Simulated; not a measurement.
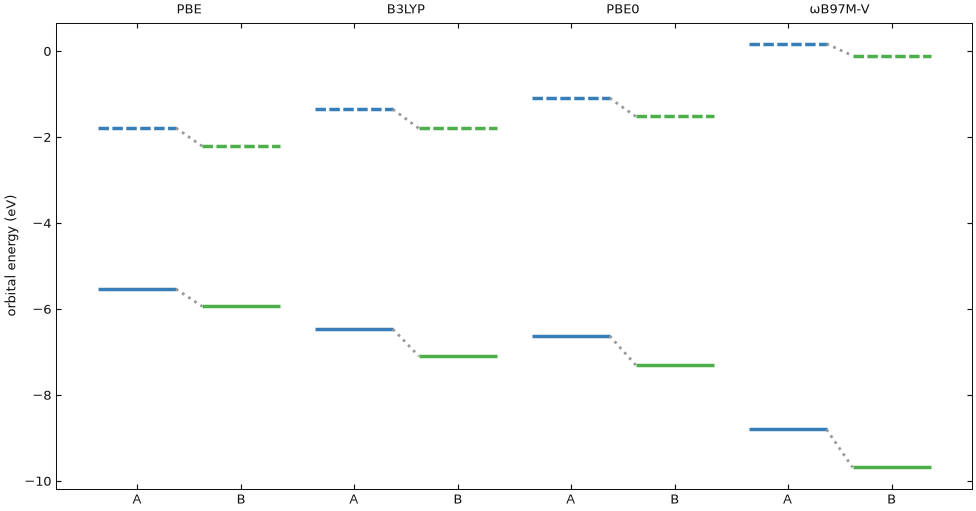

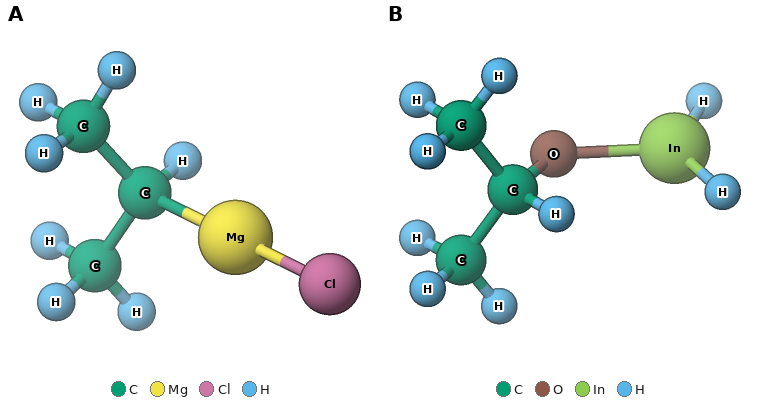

One change: A, C₃H₇ClMg (SMILES C[CH](C)[Mg][Cl]), becomes B, C₃H₉InO (SMILES CC(C)[O][InH2]). MgCl (bound through Mg) on C is replaced by InH₂O (bound through O). HOMO (solid) and LUMO (dashed) computed in def2-TZVPP at PBE0-D4/def2-TZVP geometries, both minima by their frequencies, gas phase. Empty levels above zero depend strongly on the basis.

> What does the change do to HOMO and LUMO?

PBE: the HOMO falls by 0.40 eV, the LUMO falls by 0.42 eV, and the separation goes from 3.75 to 3.73 eV. B3LYP: the HOMO falls by 0.63 eV, the LUMO falls by 0.44 eV, and the separation goes from 5.11 to 5.30 eV. PBE0: the HOMO falls by 0.68 eV, the LUMO falls by 0.43 eV, and the separation goes from 5.53 to 5.79 eV. ωB97M-V: the HOMO falls by 0.88 eV, the LUMO falls by 0.28 eV, and the separation goes from 8.97 to 9.58 eV.

> Do the functionals agree on the effect?

They agree on the direction for both levels; the HOMO shift lies between −0.88 and −0.40 eV and the LUMO shift between −0.44 and −0.28 eV, while the separations themselves differ by up to 5.9 eV between functionals.

Known limits of this run: core potentials past krypton; spin-orbit coupling is left out, and with In it can shift these values; one conformer of each flexible molecule.
